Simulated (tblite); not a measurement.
## Geometry relaxation of C5H10O2Si (part 2 of 3)

Continued. System: C5H10O2Si. Method: GFN2-xTB geometry optimisation, gas phase (tblite 0.8.0). It belongs to a series of runs on one base structure; here: terminal C group replaced by H.

Geometry of the input (Å):
```
C  2.4759  1.0335  -0.0768
C  1.0401  0.7594  -0.4047
C  0.4550  -0.4020  -0.1399
C  1.2132  -1.5042  0.4928
Si -1.3303  -0.5641  -0.6039
O  -2.2376  0.8820  -0.3017
C  -3.3932  0.9280  0.4395
O  -3.9126  -0.0837  0.9770
H  2.5131  2.1155  0.2246
H  2.8624  0.4145  0.7311
H  3.0253  0.9603  -1.0313
H  0.4605  1.5382  -0.8600
H  1.9712  -1.9560  -0.1522
H  0.4553  -2.3060  0.7015
H  1.6070  -1.1979  1.4915
H  -1.3647  -0.7309  -2.0628
H  -1.9571  -1.7416  -0.0240
H  -3.8924  1.8614  0.5876
```

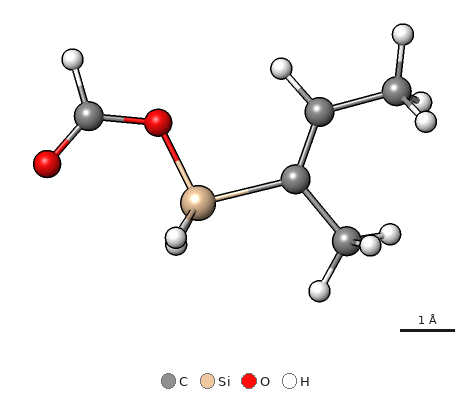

The geometry at step 102 of the log (ball-and-stick view, seen on its broad side).

**Trajectory as extended XYZ, continued**
```
18
Properties=species:S:1:pos:R:3:forces:R:3 step=64 energy=-698.95390
C     2.3489    1.1820   -0.0108   -0.0030  -0.0290  -0.0130
C     0.9398    0.7599   -0.2717   -0.0240   0.0030   0.0600
C     0.4234   -0.4629   -0.1191    0.0600  -0.0110   0.0020
C     1.2512   -1.6288    0.3552    0.0160   0.0090   0.0040
Si   -1.3984   -0.7590   -0.4935    0.0610   0.0020   0.0000
O    -2.0402    0.7639   -0.2101   -0.0730   0.0210  -0.0120
C    -3.2241    1.0002    0.2839   -0.1100  -0.0690   0.0680
O    -4.0395    0.1783    0.5826    0.0430   0.1340  -0.0570
H     2.3905    2.2366    0.2569   -0.0230  -0.0410   0.0020
H     2.8041    0.5974    0.7860   -0.0090  -0.0280  -0.0370
H     2.9439    1.0478   -0.9150    0.0370  -0.0290   0.0090
H     0.2834    1.5450   -0.6203    0.0260   0.0420  -0.0090
H     2.0807   -1.8389   -0.3214   -0.0640   0.0920  -0.0020
H     0.6438   -2.5270    0.4323    0.0260   0.0290  -0.0040
H     1.6714   -1.4135    1.3381    0.0120  -0.0270  -0.0210
H    -1.7057   -1.0236   -1.9010    0.0020  -0.0310   0.0360
H    -1.9954   -1.7401    0.4029    0.0220  -0.0160   0.0000
H    -3.3866    2.0888    0.4135    0.0010  -0.0490  -0.0260
18
Properties=species:S:1:pos:R:3:forces:R:3 step=70 energy=-698.97212
C     2.3470    1.1737    0.0189    0.0210  -0.0450  -0.0030
C     0.9225    0.7768   -0.1852    0.1410   0.0400  -0.2290
C     0.4333   -0.4604   -0.0949   -0.1220   0.0990   0.1110
C     1.2902   -1.6382    0.2679   -0.0120   0.0380  -0.0200
Si   -1.3938   -0.7655   -0.3739   -0.0890  -0.0100   0.0690
O    -2.0515    0.7624   -0.1755    0.0290   0.0030   0.0410
C    -3.2712    1.0349    0.1962   -0.0950   0.1450  -0.1700
O    -4.1386    0.2500    0.4280   -0.0230  -0.1310   0.0520
H     2.4071    2.2266    0.2884    0.0930  -0.0560  -0.0770
H     2.8243    0.5786    0.7920   -0.0400  -0.0310   0.1190
H     2.9142    0.9986   -0.8980   -0.0330   0.1420  -0.0140
H     0.2601    1.5684   -0.5122    0.0410   0.0090   0.1490
H     2.1056   -1.7322   -0.4424    0.1410  -0.0290  -0.0180
H     0.7132   -2.5555    0.2485   -0.0430  -0.0620  -0.0100
H     1.7106   -1.5242    1.2656    0.0460   0.0330  -0.0060
H    -1.7496   -1.1516   -1.7357   -0.0310  -0.0790  -0.0280
H    -1.9023   -1.6670    0.6505   -0.0890  -0.0550  -0.0070
H    -3.4298    2.1307    0.2502    0.0640  -0.0110   0.0410
18
Properties=species:S:1:pos:R:3:forces:R:3 step=75 energy=-699.00067
C     2.3566    1.1646    0.0411    0.0400   0.0200  -0.0260
C     0.9243    0.7833   -0.1258   -0.0050   0.0200   0.1260
C     0.4332   -0.4559   -0.0613    0.0720  -0.0830  -0.0040
C     1.3297   -1.6537    0.1472   -0.0140  -0.0090   0.0040
Si   -1.4139   -0.7722   -0.2017    0.0470  -0.0010   0.0380
O    -2.0556    0.7755   -0.1135   -0.0420   0.0340  -0.0120
C    -3.3179    1.0711    0.0523    0.0570  -0.0120   0.0240
O    -4.2058    0.2930    0.2266   -0.0220  -0.0490  -0.0250
H     2.4391    2.2192    0.2895    0.0400   0.0110   0.0270
H     2.8329    0.5751    0.8221    0.0080  -0.0140  -0.0260
H     2.8992    0.9967   -0.8884    0.0620  -0.0410  -0.0320
H     0.2439    1.6073   -0.2897   -0.0170  -0.0370  -0.0160
H     2.1646   -1.6445   -0.5566   -0.0940   0.0400   0.0650
H     0.7762   -2.5811    0.0100    0.0010   0.0910  -0.0390
H     1.7494   -1.6759    1.1581   -0.0820   0.1370  -0.1350
H    -1.8520   -1.3024   -1.4965    0.0180  -0.0460   0.1080
H    -1.8351   -1.5617    0.9543   -0.1270  -0.0050  -0.0750
H    -3.4775    2.1679    0.0207    0.0580  -0.0540  -0.0020
18
Properties=species:S:1:pos:R:3:forces:R:3 step=80 energy=-699.01646
C     2.3875    1.1569    0.0406   -0.0440  -0.0040   0.0100
C     0.9444    0.7886   -0.0825   -0.0740   0.0300  -0.0520
C     0.4373   -0.4460   -0.0301   -0.0250   0.0690  -0.0630
C     1.3282   -1.6495    0.1144   -0.0120   0.0460  -0.0330
Si   -1.4156   -0.7534   -0.1295    0.0050  -0.0260  -0.0130
O    -2.0666    0.7934   -0.1040   -0.1000  -0.0100   0.0390
C    -3.3436    1.0571    0.0087    0.0510  -0.0970  -0.0050
O    -4.2191    0.2607    0.1720    0.1230   0.0380  -0.0300
H     2.4805    2.2113    0.2895    0.0560  -0.0140  -0.0090
H     2.8678    0.5660    0.8177    0.0490  -0.0220  -0.0240
H     2.9177    0.9806   -0.8976   -0.0370  -0.0280   0.0400
H     0.2642    1.6155   -0.2357    0.0150   0.0020   0.0630
H     2.1582   -1.5943   -0.5859    0.0310   0.0080  -0.0560
H     0.7786   -2.5664   -0.0767   -0.0180   0.0110   0.0430
H     1.7539   -1.7012    1.1152   -0.0490  -0.0020   0.0520
H    -1.8795   -1.3413   -1.3882    0.0570  -0.0430   0.0320
H    -1.8775   -1.5169    1.0284   -0.0380   0.0290  -0.0120
H    -3.5252    2.1453   -0.0679    0.0100   0.0140   0.0170
18
Properties=species:S:1:pos:R:3:forces:R:3 step=86 energy=-699.02711
C     2.3971    1.1448    0.0435    0.0390  -0.0150  -0.0120
C     0.9429    0.8124   -0.0632    0.0180   0.0140   0.0350
C     0.4319   -0.4210   -0.0454    0.0000  -0.0010   0.0550
C     1.3249   -1.6254    0.0766   -0.0340  -0.0030   0.0100
Si   -1.4160   -0.7517   -0.0863   -0.0260  -0.0260   0.0090
O    -2.0747    0.7896   -0.0807   -0.0070  -0.0110  -0.0200
C    -3.3544    1.0460   -0.0193    0.0510  -0.0220   0.0110
O    -4.2282    0.2467    0.1293    0.0180  -0.0330  -0.0230
H     2.5398    2.1936    0.2925   -0.0230  -0.0150  -0.0080
H     2.8840    0.5342    0.8029   -0.0420  -0.0010   0.0190
H     2.9110    0.9492   -0.8989   -0.0440  -0.0020  -0.0400
H     0.2669    1.6504   -0.1570    0.0310   0.0220   0.0070
H     2.1624   -1.5647   -0.6172   -0.0270   0.0080   0.0330
H     0.7740   -2.5402   -0.1218   -0.0130   0.0110  -0.0250
H     1.7257   -1.6923    1.0886    0.0290   0.0130  -0.0290
H    -1.8720   -1.3988   -1.3146    0.0110  -0.0240  -0.0440
H    -1.8846   -1.4975    1.0823    0.0220   0.0560   0.0020
H    -3.5394    2.1311   -0.1232   -0.0040   0.0280   0.0210
18
Properties=species:S:1:pos:R:3:forces:R:3 step=91 energy=-699.03227
C     2.4054    1.1324    0.0449   -0.0340   0.0040   0.0010
C     0.9450    0.8210   -0.0371   -0.0160  -0.0100   0.0210
C     0.4242   -0.4086   -0.0247    0.0030  -0.0050   0.0140
C     1.3199   -1.6129    0.0559    0.0160  -0.0180   0.0110
Si   -1.4217   -0.7534   -0.0533    0.0220   0.0270  -0.0310
O    -2.0762    0.7891   -0.0839    0.0290   0.0340  -0.0440
C    -3.3564    1.0365   -0.0427   -0.0080   0.0360  -0.0400
O    -4.2244    0.2267    0.0795   -0.0340  -0.0560   0.0000
H     2.5584    2.1797    0.2906    0.0230   0.0080  -0.0170
H     2.8907    0.5193    0.8033   -0.0030  -0.0030  -0.0260
H     2.8931    0.9292   -0.9098    0.0000  -0.0050   0.0110
H     0.2839    1.6715   -0.1145   -0.0250   0.0050   0.0230
H     2.1541   -1.5257   -0.6373   -0.0050   0.0030  -0.0220
H     0.7740   -2.5231   -0.1707   -0.0310  -0.0080  -0.0030
H     1.7336   -1.7093    1.0590    0.0020  -0.0040   0.0300
H    -1.8502   -1.4490   -1.2689   -0.0040   0.0210   0.0250
H    -1.9076   -1.4386    1.1427    0.0330  -0.0040   0.0070
H    -3.5548    2.1216   -0.1446    0.0320  -0.0240   0.0370
18
Properties=species:S:1:pos:R:3:forces:R:3 step=96 energy=-699.03573
C     2.4109    1.1288    0.0405    0.0250   0.0070   0.0010
C     0.9480    0.8295   -0.0170    0.0140   0.0220  -0.0070
C     0.4253   -0.3987   -0.0104    0.0070   0.0070  -0.0170
C     1.3102   -1.6125    0.0565   -0.0070   0.0240  -0.0070
Si   -1.4181   -0.7338   -0.0494   -0.0130   0.0100   0.0480
O    -2.0712    0.8110   -0.1003   -0.0440  -0.0290  -0.0350
C    -3.3591    1.0204   -0.0585   -0.0080  -0.0470   0.0190
O    -4.2015    0.1823    0.0652    0.0470   0.0260  -0.0290
H     2.5876    2.1747    0.2764   -0.0120   0.0050   0.0020
H     2.9005    0.5103    0.7903    0.0190  -0.0030   0.0110
H     2.8813    0.9143   -0.9203   -0.0060  -0.0100  -0.0070
H     0.2908    1.6854   -0.0780   -0.0170  -0.0280   0.0130
H     2.1410   -1.5256   -0.6416   -0.0070  -0.0110   0.0060
H     0.7476   -2.5112   -0.1822    0.0340   0.0150   0.0490
H     1.7257   -1.7177    1.0598   -0.0230  -0.0350  -0.0450
H    -1.8496   -1.4449   -1.2525   -0.0070   0.0130   0.0030
H    -1.8912   -1.4035    1.1616    0.0040   0.0060  -0.0160
H    -3.5870    2.0976   -0.1516   -0.0070   0.0270   0.0110
18
Properties=species:S:1:pos:R:3:forces:R:3 step=102 energy=-699.03713
C     2.4132    1.1298    0.0407    0.0090   0.0020   0.0000
C     0.9496    0.8312   -0.0050    0.0100  -0.0120   0.0010
C     0.4269   -0.3971   -0.0047    0.0000  -0.0040   0.0010
C     1.3104   -1.6122    0.0460   -0.0120  -0.0060   0.0010
Si   -1.4178   -0.7280   -0.0316   -0.0070  -0.0020  -0.0080
O    -2.0694    0.8162   -0.1139   -0.0240  -0.0020   0.0040
C    -3.3582    1.0170   -0.0742   -0.0030  -0.0140   0.0030
O    -4.1929    0.1695    0.0360    0.0090   0.0200  -0.0130
H     2.5896    2.1770    0.2711    0.0050  -0.0050  -0.0030
H     2.9079    0.5132    0.7898    0.0100   0.0130   0.0000
H     2.8755    0.9090   -0.9230   -0.0060   0.0030   0.0070
H     0.2881    1.6842   -0.0496   -0.0030  -0.0020   0.0030
H     2.1405   -1.5196   -0.6518   -0.0060  -0.0100   0.0020
H     0.7477   -2.5087   -0.1964    0.0000   0.0000  -0.0080
H     1.7252   -1.7382    1.0460    0.0080   0.0190  -0.0010
H    -1.8522   -1.4561   -1.2235    0.0010   0.0030   0.0040
H    -1.8977   -1.3753    1.1878    0.0060   0.0050   0.0010
H    -3.5953    2.0944   -0.1554    0.0030  -0.0100   0.0050
18
Properties=species:S:1:pos:R:3:forces:R:3 step=107 energy=-699.03747
C     2.4125    1.1308    0.0434   -0.0010  -0.0010   0.0050
C     0.9490    0.8288    0.0032    0.0000   0.0090   0.0020
C     0.4266   -0.3996   -0.0043   -0.0010  -0.0030  -0.0030
C     1.3113   -1.6138    0.0381    0.0030   0.0010  -0.0020
Si   -1.4187   -0.7301   -0.0249    0.0040  -0.0010   0.0030
O    -2.0710    0.8128   -0.1147    0.0090   0.0050   0.0070
C    -3.3586    1.0194   -0.0828   -0.0030   0.0050   0.0020
O    -4.1986    0.1761    0.0128   -0.0170  -0.0120  -0.0060
H     2.5893    2.1784    0.2705   -0.0070   0.0090  -0.0080
H     2.9131    0.5196    0.7926    0.0030  -0.0080   0.0030
H     2.8702    0.9078   -0.9216    0.0050   0.0000  -0.0010
H     0.2850    1.6805   -0.0324    0.0080  -0.0010   0.0010
H     2.1403   -1.5169   -0.6602    0.0000  -0.0020  -0.0060
H     0.7513   -2.5107   -0.2090   -0.0060   0.0000   0.0100
H     1.7292   -1.7401    1.0367    0.0010  -0.0020  -0.0020
H    -1.8563   -1.4705   -1.2070    0.0000   0.0000  -0.0080
H    -1.8937   -1.3649    1.2030    0.0000   0.0010   0.0020
H    -3.5895    2.0986   -0.1551    0.0030   0.0010  -0.0010
18
Properties=species:S:1:pos:R:3:forces:R:3 step=112 energy=-699.03763
C     2.4151    1.1309    0.0437   -0.0020   0.0010  -0.0070
C     0.9516    0.8287    0.0045    0.0000  -0.0020  -0.0040
C     0.4276   -0.3990   -0.0051    0.0000   0.0010   0.0030
C     1.3100   -1.6148    0.0379   -0.0020  -0.0010   0.0010
Si   -1.4180   -0.7281   -0.0251   -0.0010   0.0070   0.0000
O    -2.0730    0.8144   -0.1110   -0.0020  -0.0040   0.0050
C    -3.3617    1.0171   -0.0828    0.0010  -0.0040  -0.0040
O    -4.2002    0.1716    0.0091    0.0050   0.0020  -0.0060
H     2.5894    2.1802    0.2665    0.0040  -0.0100   0.0070
H     2.9172    0.5200    0.7927   -0.0040   0.0130  -0.0010
H     2.8724    0.9074   -0.9215    0.0000  -0.0040   0.0020
H     0.2878    1.6804   -0.0296    0.0020   0.0080  -0.0010
H     2.1375   -1.5217   -0.6627    0.0000  -0.0030  -0.0050
H     0.7471   -2.5112   -0.2043   -0.0010   0.0010   0.0060
H     1.7296   -1.7387    1.0362    0.0060  -0.0020  -0.0040
H    -1.8563   -1.4658   -1.2092    0.0020   0.0020   0.0050
H    -1.8904   -1.3608    1.2047   -0.0030  -0.0080   0.0000
H    -3.5943    2.0957   -0.1559   -0.0030   0.0030   0.0030
18
Properties=species:S:1:pos:R:3:forces:R:3 step=118 energy=-699.03786
C     2.4203    1.1291    0.0416    0.0090   0.0000   0.0060
C     0.9560    0.8312    0.0062    0.0060   0.0010   0.0090
C     0.4283   -0.3948   -0.0020    0.0000   0.0070   0.0000
C     1.3072   -1.6134    0.0365   -0.0070   0.0000  -0.0010
Si   -1.4177   -0.7219   -0.0196    0.0030  -0.0180   0.0040
O    -2.0787    0.8171   -0.1032    0.0030   0.0050   0.0010
C    -3.3689    1.0119   -0.0862   -0.0020   0.0020   0.0000
O    -4.2032    0.1614   -0.0041    0.0100   0.0040  -0.0070
H     2.5978    2.1778    0.2635    0.0040   0.0070  -0.0120
H     2.9231    0.5218    0.7927   -0.0060  -0.0130   0.0030
H     2.8758    0.9003   -0.9231    0.0020   0.0030   0.0010
H     0.2975    1.6868   -0.0231   -0.0180   0.0020  -0.0060
H     2.1290   -1.5254   -0.6717   -0.0080  -0.0030  -0.0040
H     0.7381   -2.5081   -0.1971    0.0040  -0.0010  -0.0020
H     1.7355   -1.7368    1.0309    0.0090   0.0040   0.0060
H    -1.8527   -1.4616   -1.2034   -0.0010   0.0020  -0.0010
H    -1.8895   -1.3584    1.2087    0.0000  -0.0050   0.0010
H    -3.6066    2.0895   -0.1583   -0.0070   0.0030   0.0030
18
Properties=species:S:1:pos:R:3:forces:R:3 step=123 energy=-699.03839
C     2.4220    1.1327    0.0409   -0.0140  -0.0030   0.0020
C     0.9575    0.8339    0.0011   -0.0120  -0.0070   0.0050
C     0.4291   -0.3922   -0.0009   -0.0010  -0.0110   0.0050
C     1.3025   -1.6149    0.0456    0.0170   0.0070   0.0000
Si   -1.4155   -0.7241   -0.0286   -0.0110   0.0120  -0.0080
O    -2.0787    0.8154   -0.0886    0.0000  -0.0010   0.0050
C    -3.3688    1.0119   -0.0786    0.0030  -0.0020  -0.0070
O    -4.2051    0.1607   -0.0305    0.0100   0.0080  -0.0020
H     2.5990    2.1836    0.2533   -0.0010  -0.0030  -0.0080
H     2.9198    0.5317    0.8005   -0.0030  -0.0090  -0.0050
H     2.8823    0.8950   -0.9195   -0.0010  -0.0030   0.0080
H     0.2956    1.6877   -0.0375    0.0140  -0.0110   0.0010
H     2.1041   -1.5480   -0.6876    0.0090   0.0040   0.0000
H     0.7246   -2.5128   -0.1537    0.0030   0.0150   0.0090
H     1.7582   -1.7175    1.0306    0.0020   0.0080  -0.0120
H    -1.8417   -1.4487   -1.2251   -0.0060   0.0050   0.0030
H    -1.8897   -1.3800    1.1883   -0.0030  -0.0050   0.0040
H    -3.6039    2.0918   -0.1215   -0.0080  -0.0040   0.0020
18
Properties=species:S:1:pos:R:3:forces:R:3 step=128 energy=-699.03869
C     2.4220    1.1313    0.0413    0.0070  -0.0050  -0.0030
C     0.9573    0.8345    0.0026    0.0100  -0.0020   0.0040
C     0.4283   -0.3912    0.0030   -0.0020   0.0060  -0.0090
C     1.3035   -1.6122    0.0460   -0.0060  -0.0010  -0.0010
Si   -1.4166   -0.7238   -0.0276    0.0050  -0.0040   0.0040
O    -2.0808    0.8152   -0.0775   -0.0020   0.0030   0.0060
C    -3.3708    1.0125   -0.0800   -0.0010  -0.0010   0.0010
O    -4.2081    0.1614   -0.0567    0.0040  -0.0090  -0.0010
H     2.6015    2.1836    0.2454   -0.0040  -0.0110   0.0030
H     2.9184    0.5330    0.8042   -0.0060   0.0020   0.0020
H     2.8846    0.8864   -0.9160   -0.0100  -0.0080  -0.0030
H     0.2987    1.6898   -0.0365   -0.0130   0.0030   0.0030
H     2.0920   -1.5540   -0.7021   -0.0010   0.0070  -0.0040
H     0.7186   -2.5092   -0.1331    0.0160  -0.0130   0.0010
H     1.7777   -1.7063    1.0224    0.0070   0.0100   0.0080
H    -1.8390   -1.4464   -1.2264   -0.0090   0.0110  -0.0030
H    -1.8893   -1.3908    1.1850   -0.0030   0.0100  -0.0050
H    -3.6068    2.0926   -0.1058    0.0060   0.0020  -0.0040
18
Properties=species:S:1:pos:R:3:forces:R:3 step=134 energy=-699.03962
C     2.4192    1.1236    0.0420   -0.0090   0.0030   0.0010
C     0.9538    0.8339    0.0078   -0.0190   0.0060  -0.0080
C     0.4255   -0.3921    0.0039   -0.0010  -0.0130   0.0140
C     1.3097   -1.6065    0.0470   -0.0030  -0.0060   0.0020
Si   -1.4192   -0.7244   -0.0261   -0.0110   0.0060  -0.0010
O    -2.0782    0.8186   -0.0495   -0.0020   0.0050   0.0030
C    -3.3682    1.0121   -0.0826    0.0130   0.0020   0.0010
O    -4.2011    0.1565   -0.1039   -0.0070   0.0090   0.0020
H     2.6048    2.1768    0.2318    0.0050   0.0100  -0.0010
H     2.9116    0.5332    0.8135    0.0050  -0.0020   0.0000
H     2.8764    0.8603   -0.9128    0.0130  -0.0040  -0.0010
H     0.2952    1.6896   -0.0284    0.0000   0.0010   0.0050
H     2.0725   -1.5573   -0.7288   -0.0050  -0.0040   0.0090
H     0.7293   -2.5135   -0.0927    0.0090  -0.0020   0.0030
H     1.8177   -1.6713    1.0096   -0.0020  -0.0010  -0.0200
H    -1.8562   -1.4232   -1.2337    0.0110   0.0000   0.0010
H    -1.8946   -1.4022    1.1796    0.0050   0.0050  -0.0080
H    -3.6069    2.0924   -0.0886   -0.0030  -0.0160  -0.0020
18
Properties=species:S:1:pos:R:3:forces:R:3 step=139 energy=-699.03986
C     2.4190    1.1234    0.0403   -0.0010   0.0010   0.0000
C     0.9534    0.8336    0.0035    0.0020  -0.0010   0.0040
C     0.4249   -0.3925    0.0069    0.0020   0.0010   0.0010
C     1.3087   -1.6071    0.0538    0.0040   0.0020  -0.0030
Si   -1.4198   -0.7222   -0.0321    0.0010   0.0060   0.0000
O    -2.0789    0.8212   -0.0343    0.0000  -0.0040  -0.0020
C    -3.3689    1.0111   -0.0776   -0.0060  -0.0020   0.0020
O    -4.1993    0.1540   -0.1254    0.0030   0.0020   0.0020
H     2.6048    2.1785    0.2214    0.0010  -0.0010  -0.0030
H     2.9088    0.5395    0.8188   -0.0030   0.0040   0.0010
H     2.8824    0.8507   -0.9091   -0.0030  -0.0020   0.0010
H     0.2951    1.6893   -0.0362    0.0010  -0.0010   0.0030
H     2.0527   -1.5734   -0.7405   -0.0010  -0.0010  -0.0020
H     0.7265   -2.5169   -0.0544   -0.0030  -0.0020   0.0000
H     1.8411   -1.6532    1.0035    0.0020   0.0000   0.0010
H    -1.8501   -1.4054   -1.2504    0.0020  -0.0030  -0.0020
H    -1.8971   -1.4139    1.1642   -0.0030  -0.0020   0.0000
H    -3.6122    2.0897   -0.0641    0.0010   0.0040  -0.0030
```

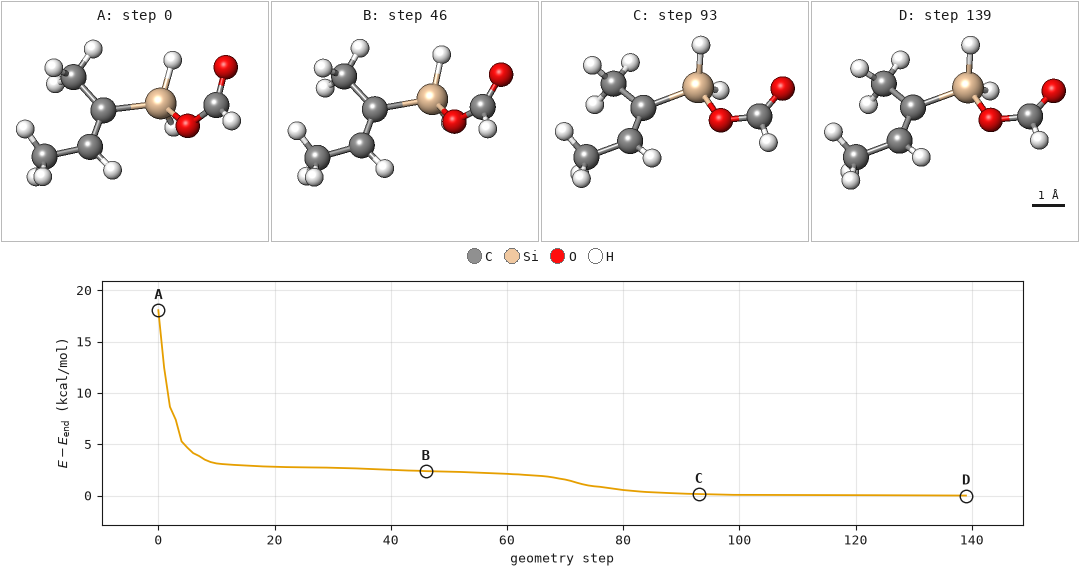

Frames of the relaxation (ball-and-stick view, seen at a tilt) above the curves, on which the letters mark them (steps are counted from 0).

Timing: the GFN2-xTB geometry optimisation behind this (18 atoms in its input) needed 0.93 s of wall time on one thread of Arm Neoverse V2, with a peak memory of 0.18 GiB. The host was shared with other jobs, which can slow a run.
